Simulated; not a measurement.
# MgH₂: zone-centre modes as displacements

MgH₂, trigonal, space group P3̄m1 (No. 164). The arrows show how the atoms move in three of the vibrations at the zone centre; half a period later all arrows turn round. Modes computed with LDA by linear response.

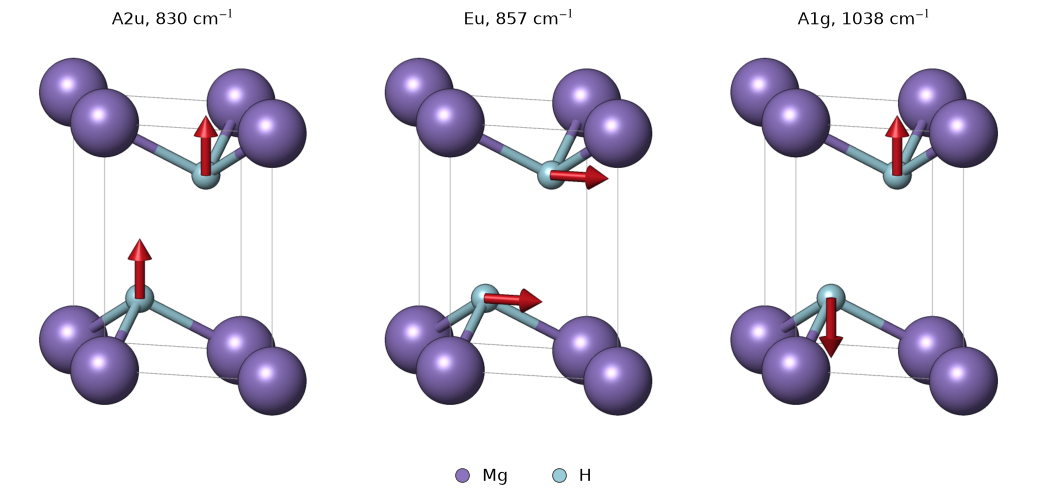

- The A2u mode at 830 cm⁻¹: H has 92 % of the kinetic energy. It absorbs infrared light.
- The Eu mode at 857 cm⁻¹ is twofold, so the motion can also point elsewhere; in it H has 92 % of the kinetic energy. It absorbs infrared light.
- The A1g mode at 1038 cm⁻¹: only H atoms move. It absorbs no infrared light.
- The electric field that a polar vibration sets up near the zone centre splits off a longitudinal mode at a higher frequency, which isn't drawn here.

The structure was drawn up for calculations; no measured crystal of this kind stands behind it.

Measured cost: 10 s on 4 threads of Intel Xeon Platinum 8488C (Sapphire Rapids), shared host (DFPT phonons, LDA, MgH2, 3 atoms, k-mesh 9×9×6, cutoff 420 eV).
